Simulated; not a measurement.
**ZrH₂SClF₃: molecular dynamics (part 1 of 4)**

The run: molecular dynamics of ZrH₂SClF₃. Method and program: RKS PBE/def2-SVP.

It belongs to a series of runs on one base structure; here: dynamics from the highest image of the converged band. Figures and captions count atoms from 1; the log counts them from 0 in places.

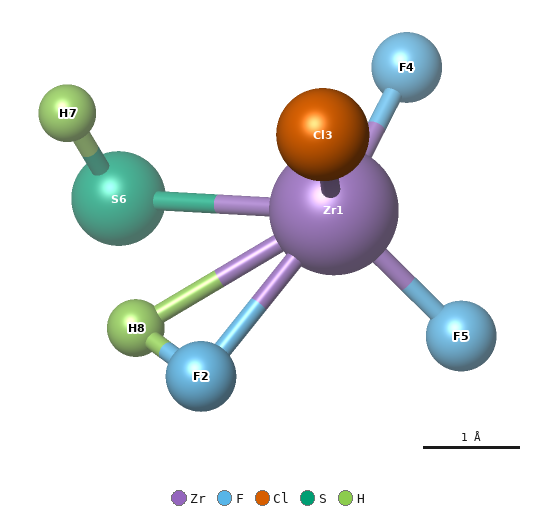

*The structure as given in the input (ball-and-stick view, seen at a tilt; atoms are numbered from 1 in the order of the input). Sticks mark near contacts.*

## Input file
```yaml
crystal:
  periodic: [false, false, false]
  atoms:
    - { symbol: Zr, position_ang: [0.271038, 0.291206, -0.020078] }
    - { symbol: F, position_ang: [0.723758, -0.388739, 2.084589] }
    - { symbol: Cl, position_ang: [2.172835, -0.785655, -0.888113] }
    - { symbol: F, position_ang: [-0.214896, 1.436396, -1.457612] }
    - { symbol: F, position_ang: [-1.309279, -0.7527, 0.108352] }
    - { symbol: S, position_ang: [0.744192, 2.301247, 1.613261] }
    - { symbol: H, position_ang: [2.034124, 2.398015, 1.174159] }
    - { symbol: H, position_ang: [0.877727, 0.662329, 2.283541] }
basis:
  gaussian: { orbitals: def2-SVP }
hamiltonian:
  xc: pbe
md:
  timestep: 0.5
  n_steps: 200
  ensemble: nve
  temperature: 100.0
  initial_velocities: maxwell_boltzmann
  seed: 10850
```

Hardware: 4 threads of Arm Neoverse V2, 24 GiB of memory available, shared host.

Launch command:
```bash
dft run input.yaml --threads 4 --pin off --max-ram 5120MiB --backend cpu --events-out ev --progress --plain --runs-dir out
```

## Output
```
Engine: dft, aarch64-unknown-linux-gnu
Functional definition: PBE
  parameter kappa = 0.804
  parameter beta = 0.06672455060314922
  exchange = pbe_x(kappa = kappa, mu = beta*pi^2/3)
  correlation = pbe_c(beta = beta)
1238 factors; their error is unknown
mean field evaluation 1: about -32794.5793 eV, gradient 5.6e1 eV
mean field evaluation 2: about -32710.6611 eV, gradient 2.4e2 eV
mean field evaluation 4: about -32799.1230 eV, gradient 1.8e1 eV
mean field evaluation 8: about -32799.6954 eV, gradient 1.7e-1 eV
mean field evaluation 16: about -32799.6328 eV, gradient 4.7e-4 eV
mean field -32799.63280371 eV, -1205.3642731467 hartree, gradient 6.2e-5 eV, S^2 0.000000; 0 other end points of the search recorded, 0 dependent functions left out
the calculation of the forces begins
reference -32799.63288488 eV, -1205.3642761298 hartree; 37, 37 occupied and 82, 82 virtual orbitals, 1238 factors
md step     0: t =     0.00 fs  T =   100.0 K  F+E_penalty+E_count = -32799.63280371 eV  E_kin = 0.077556 eV  conserved = -32799.55524771 eV  (29 SCF iters)
these checks for a lower state are left out or cut short: starts, cluster_reference, orbital_swaps, neighbouring_geometries, increment
1238 factors; their error is unknown
mean field -32799.63264604 eV, -1205.3642673524 hartree, gradient 8.6e-6 eV, S^2 0.000000; 0 other end points of the search recorded, 0 dependent functions left out
the calculation of the forces begins
reference -32799.63272722 eV, -1205.3642703356 hartree; 37, 37 occupied and 82, 82 virtual orbitals, 1238 factors
md step     1: t =     0.50 fs  T =    99.8 K  F+E_penalty+E_count = -32799.63264604 eV  E_kin = 0.077399 eV  conserved = -32799.55524734 eV  (32 SCF iters)
[... from here on the SCF iterations and repeated set-up lines of each step are left out, up to the last step ...]
md step     2: t =     1.00 fs  T =    99.2 K  F+E_penalty+E_count = -32799.63214752 eV  E_kin = 0.076902 eV  conserved = -32799.55524570 eV  (32 SCF iters)
md step     3: t =     1.50 fs  T =    98.1 K  F+E_penalty+E_count = -32799.63133318 eV  E_kin = 0.076090 eV  conserved = -32799.55524302 eV  (32 SCF iters)
md step     4: t =     2.00 fs  T =    96.7 K  F+E_penalty+E_count = -32799.63024482 eV  E_kin = 0.075005 eV  conserved = -32799.55523958 eV  (32 SCF iters)
md step     5: t =     2.50 fs  T =    95.0 K  F+E_penalty+E_count = -32799.62893652 eV  E_kin = 0.073701 eV  conserved = -32799.55523572 eV  (32 SCF iters)
md step     6: t =     3.00 fs  T =    93.1 K  F+E_penalty+E_count = -32799.62746975 eV  E_kin = 0.072238 eV  conserved = -32799.55523167 eV  (32 SCF iters)
md step     7: t =     3.50 fs  T =    91.1 K  F+E_penalty+E_count = -32799.62590895 eV  E_kin = 0.070681 eV  conserved = -32799.55522769 eV  (25 SCF iters)
md step     8: t =     4.00 fs  T =    89.1 K  F+E_penalty+E_count = -32799.62431749 eV  E_kin = 0.069094 eV  conserved = -32799.55522399 eV  (25 SCF iters)
md step     9: t =     4.50 fs  T =    87.1 K  F+E_penalty+E_count = -32799.62275442 eV  E_kin = 0.067534 eV  conserved = -32799.55522068 eV  (25 SCF iters)
md step    10: t =     5.00 fs  T =    85.2 K  F+E_penalty+E_count = -32799.62127216 eV  E_kin = 0.066054 eV  conserved = -32799.55521794 eV  (25 SCF iters)
md step    11: t =     5.50 fs  T =    83.4 K  F+E_penalty+E_count = -32799.61991461 eV  E_kin = 0.064699 eV  conserved = -32799.55521581 eV  (25 SCF iters)
md step    12: t =     6.00 fs  T =    81.9 K  F+E_penalty+E_count = -32799.61871595 eV  E_kin = 0.063502 eV  conserved = -32799.55521433 eV  (24 SCF iters)
md step    13: t =     6.50 fs  T =    80.6 K  F+E_penalty+E_count = -32799.61769989 eV  E_kin = 0.062486 eV  conserved = -32799.55521353 eV  (24 SCF iters)
md step    14: t =     7.00 fs  T =    79.5 K  F+E_penalty+E_count = -32799.61687904 eV  E_kin = 0.061666 eV  conserved = -32799.55521346 eV  (25 SCF iters)
md step    15: t =     7.50 fs  T =    78.7 K  F+E_penalty+E_count = -32799.61625462 eV  E_kin = 0.061041 eV  conserved = -32799.55521410 eV  (25 SCF iters)
md step    16: t =     8.00 fs  T =    78.1 K  F+E_penalty+E_count = -32799.61581646 eV  E_kin = 0.060601 eV  conserved = -32799.55521545 eV  (24 SCF iters)
md step    17: t =     8.50 fs  T =    77.8 K  F+E_penalty+E_count = -32799.61554338 eV  E_kin = 0.060326 eV  conserved = -32799.55521746 eV  (25 SCF iters)
md step    18: t =     9.00 fs  T =    77.6 K  F+E_penalty+E_count = -32799.61540415 eV  E_kin = 0.060184 eV  conserved = -32799.55522001 eV  (25 SCF iters)
md step    19: t =     9.50 fs  T =    77.5 K  F+E_penalty+E_count = -32799.61535936 eV  E_kin = 0.060136 eV  conserved = -32799.55522294 eV  (25 SCF iters)
md step    20: t =    10.00 fs  T =    77.5 K  F+E_penalty+E_count = -32799.61536405 eV  E_kin = 0.060138 eV  conserved = -32799.55522603 eV  (31 SCF iters)
md step    21: t =    10.50 fs  T =    77.5 K  F+E_penalty+E_count = -32799.61537143 eV  E_kin = 0.060142 eV  conserved = -32799.55522899 eV  (31 SCF iters)
md step    22: t =    11.00 fs  T =    77.5 K  F+E_penalty+E_count = -32799.61533737 eV  E_kin = 0.060106 eV  conserved = -32799.55523150 eV  (31 SCF iters)
md step    23: t =    11.50 fs  T =    77.4 K  F+E_penalty+E_count = -32799.61522547 eV  E_kin = 0.059992 eV  conserved = -32799.55523323 eV  (32 SCF iters)
md step    24: t =    12.00 fs  T =    77.1 K  F+E_penalty+E_count = -32799.61501196 eV  E_kin = 0.059778 eV  conserved = -32799.55523389 eV  (32 SCF iters)
md step    25: t =    12.50 fs  T =    76.7 K  F+E_penalty+E_count = -32799.61468974 eV  E_kin = 0.059456 eV  conserved = -32799.55523336 eV  (32 SCF iters)
md step    26: t =    13.00 fs  T =    76.1 K  F+E_penalty+E_count = -32799.61427040 eV  E_kin = 0.059039 eV  conserved = -32799.55523166 eV  (32 SCF iters)
md step    27: t =    13.50 fs  T =    75.5 K  F+E_penalty+E_count = -32799.61378356 eV  E_kin = 0.058555 eV  conserved = -32799.55522902 eV  (32 SCF iters)
md step    28: t =    14.00 fs  T =    74.8 K  F+E_penalty+E_count = -32799.61327261 eV  E_kin = 0.058047 eV  conserved = -32799.55522593 eV  (32 SCF iters)
md step    29: t =    14.50 fs  T =    74.2 K  F+E_penalty+E_count = -32799.61278723 eV  E_kin = 0.057564 eV  conserved = -32799.55522303 eV  (32 SCF iters)
md step    30: t =    15.00 fs  T =    73.7 K  F+E_penalty+E_count = -32799.61237318 eV  E_kin = 0.057152 eV  conserved = -32799.55522103 eV  (25 SCF iters)
md step    31: t =    15.50 fs  T =    73.3 K  F+E_penalty+E_count = -32799.61206148 eV  E_kin = 0.056841 eV  conserved = -32799.55522053 eV  (26 SCF iters)
md step    32: t =    16.00 fs  T =    73.0 K  F+E_penalty+E_count = -32799.61185904 eV  E_kin = 0.056637 eV  conserved = -32799.55522191 eV  (26 SCF iters)
md step    33: t =    16.50 fs  T =    72.9 K  F+E_penalty+E_count = -32799.61174333 eV  E_kin = 0.056518 eV  conserved = -32799.55522516 eV  (26 SCF iters)
md step    34: t =    17.00 fs  T =    72.8 K  F+E_penalty+E_count = -32799.61166263 eV  E_kin = 0.056433 eV  conserved = -32799.55522989 eV  (25 SCF iters)
md step    35: t =    17.50 fs  T =    72.6 K  F+E_penalty+E_count = -32799.61154236 eV  E_kin = 0.056307 eV  conserved = -32799.55523537 eV  (25 SCF iters)
md step    36: t =    18.00 fs  T =    72.3 K  F+E_penalty+E_count = -32799.61129653 eV  E_kin = 0.056056 eV  conserved = -32799.55524068 eV  (25 SCF iters)
md step    37: t =    18.50 fs  T =    71.7 K  F+E_penalty+E_count = -32799.61084193 eV  E_kin = 0.055597 eV  conserved = -32799.55524491 eV  (25 SCF iters)
md step    38: t =    19.00 fs  T =    70.7 K  F+E_penalty+E_count = -32799.61011228 eV  E_kin = 0.054865 eV  conserved = -32799.55524735 eV  (32 SCF iters)
md step    39: t =    19.50 fs  T =    69.4 K  F+E_penalty+E_count = -32799.60906968 eV  E_kin = 0.053822 eV  conserved = -32799.55524755 eV  (32 SCF iters)
md step    40: t =    20.00 fs  T =    67.6 K  F+E_penalty+E_count = -32799.60771137 eV  E_kin = 0.052466 eV  conserved = -32799.55524543 eV  (32 SCF iters)
md step    41: t =    20.50 fs  T =    65.5 K  F+E_penalty+E_count = -32799.60607115 eV  E_kin = 0.050830 eV  conserved = -32799.55524124 eV  (25 SCF iters)
md step    42: t =    21.00 fs  T =    63.2 K  F+E_penalty+E_count = -32799.60421563 eV  E_kin = 0.048980 eV  conserved = -32799.55523547 eV  (25 SCF iters)
md step    43: t =    21.50 fs  T =    60.6 K  F+E_penalty+E_count = -32799.60223632 eV  E_kin = 0.047008 eV  conserved = -32799.55522880 eV  (30 SCF iters)
md step    44: t =    22.00 fs  T =    58.0 K  F+E_penalty+E_count = -32799.60023918 eV  E_kin = 0.045017 eV  conserved = -32799.55522196 eV  (25 SCF iters)
md step    45: t =    22.50 fs  T =    55.6 K  F+E_penalty+E_count = -32799.59833300 eV  E_kin = 0.043117 eV  conserved = -32799.55521566 eV  (25 SCF iters)
md step    46: t =    23.00 fs  T =    53.4 K  F+E_penalty+E_count = -32799.59661806 eV  E_kin = 0.041408 eV  conserved = -32799.55521052 eV  (25 SCF iters)
md step    47: t =    23.50 fs  T =    51.5 K  F+E_penalty+E_count = -32799.59517610 eV  E_kin = 0.039969 eV  conserved = -32799.55520703 eV  (25 SCF iters)
md step    48: t =    24.00 fs  T =    50.1 K  F+E_penalty+E_count = -32799.59406253 eV  E_kin = 0.038857 eV  conserved = -32799.55520553 eV  (25 SCF iters)
md step    49: t =    24.50 fs  T =    49.1 K  F+E_penalty+E_count = -32799.59330125 eV  E_kin = 0.038095 eV  conserved = -32799.55520613 eV  (25 SCF iters)
md step    50: t =    25.00 fs  T =    48.6 K  F+E_penalty+E_count = -32799.59288255 eV  E_kin = 0.037674 eV  conserved = -32799.55520879 eV  (25 SCF iters)
md step    51: t =    25.50 fs  T =    48.4 K  F+E_penalty+E_count = -32799.59276429 eV  E_kin = 0.037551 eV  conserved = -32799.55521323 eV  (25 SCF iters)
md step    52: t =    26.00 fs  T =    48.6 K  F+E_penalty+E_count = -32799.59287636 eV  E_kin = 0.037657 eV  conserved = -32799.55521896 eV  (26 SCF iters)
md step    53: t =    26.50 fs  T =    48.9 K  F+E_penalty+E_count = -32799.59312855 eV  E_kin = 0.037903 eV  conserved = -32799.55522532 eV  (25 SCF iters)
md step    54: t =    27.00 fs  T =    49.2 K  F+E_penalty+E_count = -32799.59342119 eV  E_kin = 0.038190 eV  conserved = -32799.55523150 eV  (25 SCF iters)
md step    55: t =    27.50 fs  T =    49.5 K  F+E_penalty+E_count = -32799.59365803 eV  E_kin = 0.038421 eV  conserved = -32799.55523663 eV  (25 SCF iters)
md step    56: t =    28.00 fs  T =    49.7 K  F+E_penalty+E_count = -32799.59375986 eV  E_kin = 0.038520 eV  conserved = -32799.55523990 eV  (32 SCF iters)
md step    57: t =    28.50 fs  T =    49.6 K  F+E_penalty+E_count = -32799.59367696 eV  E_kin = 0.038436 eV  conserved = -32799.55524073 eV  (32 SCF iters)
md step    58: t =    29.00 fs  T =    49.2 K  F+E_penalty+E_count = -32799.59339804 eV  E_kin = 0.038159 eV  conserved = -32799.55523890 eV  (32 SCF iters)
md step    59: t =    29.50 fs  T =    48.6 K  F+E_penalty+E_count = -32799.59295315 eV  E_kin = 0.037718 eV  conserved = -32799.55523471 eV  (25 SCF iters)
md step    60: t =    30.00 fs  T =    47.9 K  F+E_penalty+E_count = -32799.59240894 eV  E_kin = 0.037180 eV  conserved = -32799.55522895 eV  (25 SCF iters)
md step    61: t =    30.50 fs  T =    47.2 K  F+E_penalty+E_count = -32799.59185600 eV  E_kin = 0.036633 eV  conserved = -32799.55522284 eV  (25 SCF iters)
md step    62: t =    31.00 fs  T =    46.6 K  F+E_penalty+E_count = -32799.59139008 eV  E_kin = 0.036172 eV  conserved = -32799.55521773 eV  (25 SCF iters)
md step    63: t =    31.50 fs  T =    46.3 K  F+E_penalty+E_count = -32799.59109110 eV  E_kin = 0.035876 eV  conserved = -32799.55521481 eV  (25 SCF iters)
md step    64: t =    32.00 fs  T =    46.1 K  F+E_penalty+E_count = -32799.59100499 eV  E_kin = 0.035790 eV  conserved = -32799.55521476 eV  (24 SCF iters)
md step    65: t =    32.50 fs  T =    46.3 K  F+E_penalty+E_count = -32799.59113285 eV  E_kin = 0.035915 eV  conserved = -32799.55521761 eV  (25 SCF iters)
md step    66: t =    33.00 fs  T =    46.7 K  F+E_penalty+E_count = -32799.59143030 eV  E_kin = 0.036208 eV  conserved = -32799.55522276 eV  (30 SCF iters)
md step    67: t =    33.50 fs  T =    47.2 K  F+E_penalty+E_count = -32799.59181665 eV  E_kin = 0.036588 eV  conserved = -32799.55522914 eV  (32 SCF iters)
md step    68: t =    34.00 fs  T =    47.7 K  F+E_penalty+E_count = -32799.59219106 eV  E_kin = 0.036956 eV  conserved = -32799.55523551 eV  (32 SCF iters)
md step    69: t =    34.50 fs  T =    48.0 K  F+E_penalty+E_count = -32799.59245136 eV  E_kin = 0.037211 eV  conserved = -32799.55524080 eV  (32 SCF iters)
md step    70: t =    35.00 fs  T =    48.1 K  F+E_penalty+E_count = -32799.59251081 eV  E_kin = 0.037267 eV  conserved = -32799.55524425 eV  (32 SCF iters)
md step    71: t =    35.50 fs  T =    47.8 K  F+E_penalty+E_count = -32799.59231008 eV  E_kin = 0.037065 eV  conserved = -32799.55524555 eV  (32 SCF iters)
md step    72: t =    36.00 fs  T =    47.2 K  F+E_penalty+E_count = -32799.59182276 eV  E_kin = 0.036578 eV  conserved = -32799.55524475 eV  (32 SCF iters)
md step    73: t =    36.50 fs  T =    46.2 K  F+E_penalty+E_count = -32799.59105519 eV  E_kin = 0.035813 eV  conserved = -32799.55524217 eV  (32 SCF iters)
md step    74: t =    37.00 fs  T =    44.9 K  F+E_penalty+E_count = -32799.59004185 eV  E_kin = 0.034804 eV  conserved = -32799.55523829 eV  (32 SCF iters)
md step    75: t =    37.50 fs  T =    43.3 K  F+E_penalty+E_count = -32799.58883837 eV  E_kin = 0.033605 eV  conserved = -32799.55523363 eV  (32 SCF iters)
md step    76: t =    38.00 fs  T =    41.6 K  F+E_penalty+E_count = -32799.58751363 eV  E_kin = 0.032285 eV  conserved = -32799.55522867 eV  (32 SCF iters)
md step    77: t =    38.50 fs  T =    39.9 K  F+E_penalty+E_count = -32799.58614230 eV  E_kin = 0.030918 eV  conserved = -32799.55522382 eV  (32 SCF iters)
md step    78: t =    39.00 fs  T =    38.1 K  F+E_penalty+E_count = -32799.58479850 eV  E_kin = 0.029579 eV  conserved = -32799.55521939 eV  (32 SCF iters)
md step    79: t =    39.50 fs  T =    36.5 K  F+E_penalty+E_count = -32799.58355067 eV  E_kin = 0.028335 eV  conserved = -32799.55521560 eV  (32 SCF iters)
md step    80: t =    40.00 fs  T =    35.1 K  F+E_penalty+E_count = -32799.58245794 eV  E_kin = 0.027245 eV  conserved = -32799.55521258 eV  (25 SCF iters)
md step    81: t =    40.50 fs  T =    34.0 K  F+E_penalty+E_count = -32799.58156759 eV  E_kin = 0.026357 eV  conserved = -32799.55521043 eV  (25 SCF iters)
md step    82: t =    41.00 fs  T =    33.1 K  F+E_penalty+E_count = -32799.58091361 eV  E_kin = 0.025704 eV  conserved = -32799.55520918 eV  (25 SCF iters)
md step    83: t =    41.50 fs  T =    32.6 K  F+E_penalty+E_count = -32799.58051609 eV  E_kin = 0.025307 eV  conserved = -32799.55520878 eV  (26 SCF iters)
md step    84: t =    42.00 fs  T =    32.5 K  F+E_penalty+E_count = -32799.58038145 eV  E_kin = 0.025172 eV  conserved = -32799.55520920 eV  (25 SCF iters)
md step    85: t =    42.50 fs  T =    32.6 K  F+E_penalty+E_count = -32799.58050320 eV  E_kin = 0.025293 eV  conserved = -32799.55521033 eV  (25 SCF iters)
md step    86: t =    43.00 fs  T =    33.1 K  F+E_penalty+E_count = -32799.58086361 eV  E_kin = 0.025651 eV  conserved = -32799.55521236 eV  (25 SCF iters)
md step    87: t =    43.50 fs  T =    33.8 K  F+E_penalty+E_count = -32799.58143431 eV  E_kin = 0.026220 eV  conserved = -32799.55521458 eV  (30 SCF iters)
md step    88: t =    44.00 fs  T =    34.8 K  F+E_penalty+E_count = -32799.58218007 eV  E_kin = 0.026963 eV  conserved = -32799.55521715 eV  (25 SCF iters)
md step    89: t =    44.50 fs  T =    35.9 K  F+E_penalty+E_count = -32799.58305990 eV  E_kin = 0.027840 eV  conserved = -32799.55521993 eV  (24 SCF iters)
md step    90: t =    45.00 fs  T =    37.1 K  F+E_penalty+E_count = -32799.58402961 eV  E_kin = 0.028807 eV  conserved = -32799.55522277 eV  (25 SCF iters)
md step    91: t =    45.50 fs  T =    38.4 K  F+E_penalty+E_count = -32799.58504408 eV  E_kin = 0.029819 eV  conserved = -32799.55522553 eV  (26 SCF iters)
md step    92: t =    46.00 fs  T =    39.8 K  F+E_penalty+E_count = -32799.58605944 eV  E_kin = 0.030831 eV  conserved = -32799.55522810 eV  (26 SCF iters)
md step    93: t =    46.50 fs  T =    41.0 K  F+E_penalty+E_count = -32799.58703514 eV  E_kin = 0.031805 eV  conserved = -32799.55523035 eV  (25 SCF iters)
md step    94: t =    47.00 fs  T =    42.2 K  F+E_penalty+E_count = -32799.58793582 eV  E_kin = 0.032704 eV  conserved = -32799.55523217 eV  (25 SCF iters)
md step    95: t =    47.50 fs  T =    43.2 K  F+E_penalty+E_count = -32799.58873301 eV  E_kin = 0.033500 eV  conserved = -32799.55523347 eV  (25 SCF iters)
md step    96: t =    48.00 fs  T =    44.1 K  F+E_penalty+E_count = -32799.58940647 eV  E_kin = 0.034172 eV  conserved = -32799.55523420 eV  (32 SCF iters)
md step    97: t =    48.50 fs  T =    44.8 K  F+E_penalty+E_count = -32799.58994511 eV  E_kin = 0.034711 eV  conserved = -32799.55523433 eV  (32 SCF iters)
md step    98: t =    49.00 fs  T =    45.3 K  F+E_penalty+E_count = -32799.59034716 eV  E_kin = 0.035113 eV  conserved = -32799.55523389 eV  (32 SCF iters)
md step    99: t =    49.50 fs  T =    45.6 K  F+E_penalty+E_count = -32799.59061969 eV  E_kin = 0.035387 eV  conserved = -32799.55523297 eV  (32 SCF iters)
md step   100: t =    50.00 fs  T =    45.8 K  F+E_penalty+E_count = -32799.59077697 eV  E_kin = 0.035545 eV  conserved = -32799.55523173 eV  (32 SCF iters)
md step   101: t =    50.50 fs  T =    45.9 K  F+E_penalty+E_count = -32799.59083819 eV  E_kin = 0.035608 eV  conserved = -32799.55523038 eV  (25 SCF iters)
md step   102: t =    51.00 fs  T =    45.9 K  F+E_penalty+E_count = -32799.59082434 eV  E_kin = 0.035595 eV  conserved = -32799.55522926 eV  (25 SCF iters)
md step   103: t =    51.50 fs  T =    45.8 K  F+E_penalty+E_count = -32799.59075441 eV  E_kin = 0.035526 eV  conserved = -32799.55522833 eV  (25 SCF iters)
md step   104: t =    52.00 fs  T =    45.7 K  F+E_penalty+E_count = -32799.59064294 eV  E_kin = 0.035415 eV  conserved = -32799.55522785 eV  (25 SCF iters)
md step   105: t =    52.50 fs  T =    45.5 K  F+E_penalty+E_count = -32799.59049739 eV  E_kin = 0.035269 eV  conserved = -32799.55522792 eV  (24 SCF iters)
md step   106: t =    53.00 fs  T =    45.2 K  F+E_penalty+E_count = -32799.59031717 eV  E_kin = 0.035089 eV  conserved = -32799.55522843 eV  (25 SCF iters)
```

Run time: the PBE/def2-SVP dynamics run behind this (8 atoms in its input) took 4.4 min on 4 threads of Arm Neoverse V2. The machine was shared, so the time is rough. The program was a development build.
